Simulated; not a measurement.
C2H6ClNOSi2: several calculations on one system

### Relaxation

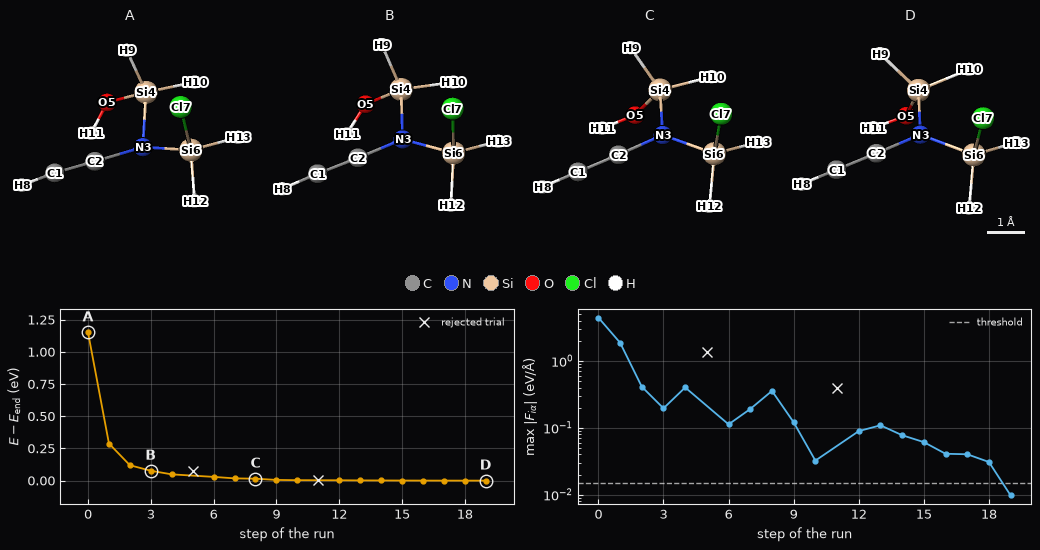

Frames of a relaxation of C$_{2}$H$_{6}$ClNOSi$_{2}$, marked on the history of the run. A ball-and-stick model, seen from a free direction.

The run was meant to prepare an end point of a later path (torsion) calculation, from a guessed geometry; whether the relaxed structure still is that end point isn't judged here.

Theory: RKS PBE0-D4/def2-SVP.

The input:
```yaml
crystal:
  periodic: [false, false, false]
  atoms:
    - { symbol: C, position_ang: [-0.568, -2.2529, -1.2254] }
    - { symbol: C, position_ang: [-0.4314, -1.1067, -0.8051] }
    - { symbol: "N", position_ang: [-0.2487, 0.2519, -0.2985] }
    - { symbol: Si, position_ang: [-0.3199, 0.4564, 1.3699] }
    - { symbol: O, position_ang: [-1.9564, 0.0115, 1.6811] }
    - { symbol: Si, position_ang: [1.1646, 1.0441, -0.8632] }
    - { symbol: Cl, position_ang: [2.9278, 0.0319, -0.4288] }
    - { symbol: H, position_ang: [-0.7408, -3.1711, -1.628] }
    - { symbol: H, position_ang: [0.5324, -0.4264, 2.152] }
    - { symbol: H, position_ang: [-0.2058, 1.8606, 1.7917] }
    - { symbol: H, position_ang: [-2.4603, -0.2842, 0.9418] }
    - { symbol: H, position_ang: [1.0947, 1.1134, -2.3232] }
    - { symbol: H, position_ang: [1.2323, 2.4367, -0.3496] }
basis:
  gaussian: { orbitals: def2-SVP }
hamiltonian:
  xc: pbe0
  dispersion: d4
relax:
  f_tol: 0.015
  max_steps: 40
```

Command:
```bash
dft run input.yaml --threads 2 --pin off --max-ram 3072MiB --backend cpu --events-out ev --progress --plain --runs-dir out
```

Describe the path.

Answer. Over 17 accepted moves (19 points after the start) the energy falls by 1.151 eV. The largest force component goes from 4.5 to 0.0097 eV/Å. The line search rejected the trial steps at points 5, 11 of the run, counted from 0. The atom that moves furthest after the best rigid fit is H9 (0.89 Å). By element the largest moves are H 0.89 Å, Cl 0.71 Å, O 0.68 Å, N 0.53 Å, C 0.33 Å, Si 0.25 Å. Near-neighbour distances that change, for instance: Si4–Si6 2.745 → 3.138 Å, C2–N3 1.461 → 1.350 Å, N3–Si4 1.682 → 1.776 Å, Si4–O5 1.724 → 1.654 Å. Bond angles that change, for instance: Si4–N3–Si6 107.8° → 125.4°, N3–Si4–O5 100.8° → 112.0°, N3–Si4–H9 115.8° → 106.8°. Among other motions, groups turn about Si4–O5 by about 70°. The run took 63 s on 2 threads of Intel(R) Xeon(R) 6975P-C (Granite Rapids) (shared host), peak memory 0.41 GiB. From step 0 to 3: Cl7 moves most (0.35 Å), energy −1.075 eV. From step 3 to 8: O5 moves most (0.40 Å), energy −0.062 eV. From step 8 to 19: H11 moves most (0.43 Å), energy −0.015 eV.

### Relaxation

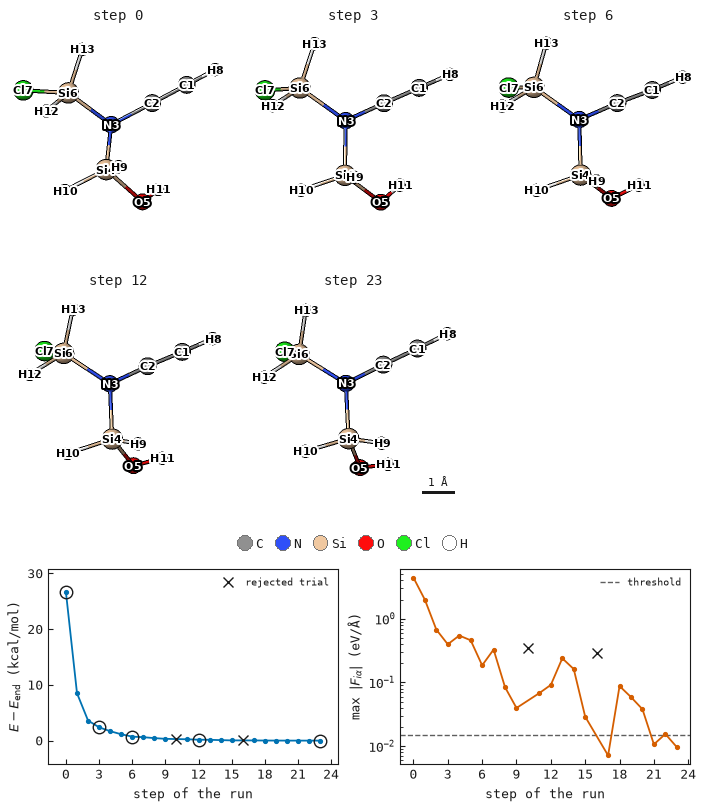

Frames of a relaxation of C$_{2}$H$_{6}$ClNOSi$_{2}$, marked on the history of the run. A ball-and-stick model, seen face on.

The run was meant to prepare an end point of a later path (torsion) calculation, from a guessed geometry; whether the relaxed structure still is that end point isn't judged here.

Method: RKS PBE0-D4/def2-SVP. Set-up: no spin polarisation; force threshold 0.015 eV/Å; at most 40 steps.

> Describe the path.

The largest moves after the best rigid fit, 0.98 Å, are those of Cl7 and H9. Largest moves by element: H 0.98 Å, Cl 0.97 Å, O 0.69 Å, N 0.67 Å, C 0.35 Å, Si 0.29 Å. Near-neighbour distances that change, for instance: Si4–Si6 2.745 → 3.143 Å, C2–N3 1.461 → 1.351 Å, N3–Si4 1.682 → 1.777 Å, Si4–O5 1.724 → 1.653 Å. Among the angles between lasting bonds that change: Si4–N3–Si6 107.8° → 125.7°, N3–Si4–O5 100.8° → 112.6°, N3–Si4–H9 115.8° → 106.0°. Among other motions, groups turn about Si4–O5 by about 65°. The energy falls by 26.6 kcal/mol in 21 accepted moves (23 points after the start). Largest force component: 4.4 eV/Å at the start, 0.0097 eV/Å at the end. The line search rejected the trial steps at points 10, 16 of the run, counted from 0. The forces were under the threshold at step 17 (counted from 0), but the run went on from there. The run took 73 s on 2 threads of Intel(R) Xeon(R) 6975P-C (Granite Rapids) (shared host), peak memory 0.41 GiB. From step 0 to 3: N3 moves most (0.40 Å), energy −24.2 kcal/mol. From step 3 to 6: Cl7 moves most (0.33 Å), energy −1.68 kcal/mol. From step 6 to 12: H atoms move most (0.38 Å), energy −0.55 kcal/mol. From step 12 to 23: H11 moves most (0.40 Å), energy −0.16 kcal/mol.

```tsv
step	E − E(0), kcal/mol	largest force component, eV/Å	note
0	0.00	4.4108	
1	-18.09	1.9826	
2	-22.99	0.6739	
3	-24.20	0.3965	
4	-24.90	0.5443	
5	-25.44	0.4582	
6	-25.87	0.1854	
7	-25.97	0.3277	
8	-26.14	0.0841	
9	-26.27	0.0397	
10	-26.22	0.3477	rejected
11	-26.35	0.0681	
12	-26.43	0.0915	
13	-26.44	0.2390	
14	-26.50	0.1619	
15	-26.55	0.0290	
16	-26.54	0.2897	rejected
17	-26.55	0.0071	
18	-26.57	0.0876	
19	-26.58	0.0588	
20	-26.58	0.0379	
21	-26.59	0.0107	
22	-26.59	0.0155	
23	-26.59	0.0097
```

### Path

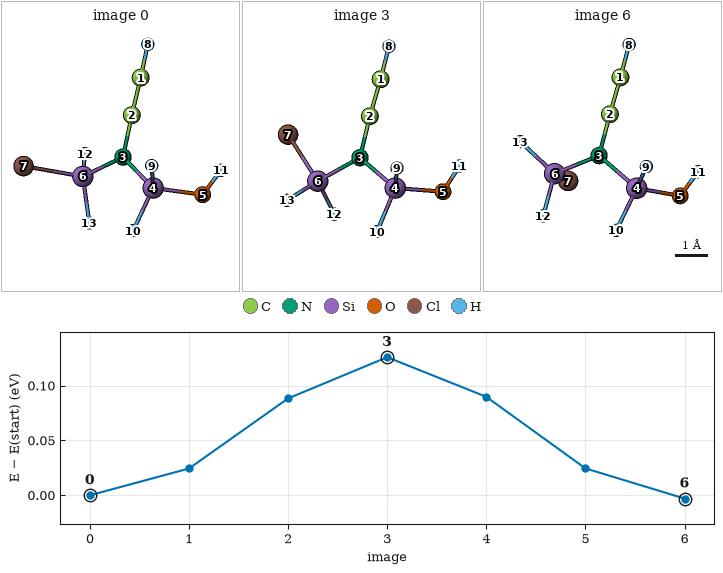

A search for the minimum-energy path of C2H6ClNOSi2 by the nudged elastic band. Images are numbered from 0 (start) to 6 (end). The picture is a ball-and-stick view, seen at a tilt.

Theory: RKS PBE0-D4/def2-SVP. Set-up: 5 movable images; climbing image; force threshold 0.03 eV/Å; iteration limit 60; starting path through a guess of the saddle point.

Question: Read off the barrier and say what moves.

Answer: The motion is a rotation about the N3–Si6 bond by about 160°. No bond forms or breaks between the ends. Bond angles that change up to the highest image, for instance: C2–N3–Si6 118.6° → 123.0°, H12–Si6–H13 113.8° → 110.1°. The energy climbs by 0.126 eV to image 3 and then falls by 0.129 eV, so the end point sits at −0.003 eV. The band converged in 19 iterations, with a climbing image at the top. At the top, the vibrational analysis gives one imaginary mode (48i cm⁻¹), as a transition state must have.

The run took 4.6 min on 2 threads of Intel(R) Xeon(R) 6975P-C (Granite Rapids), with other jobs on the host, peak memory 0.46 GiB.
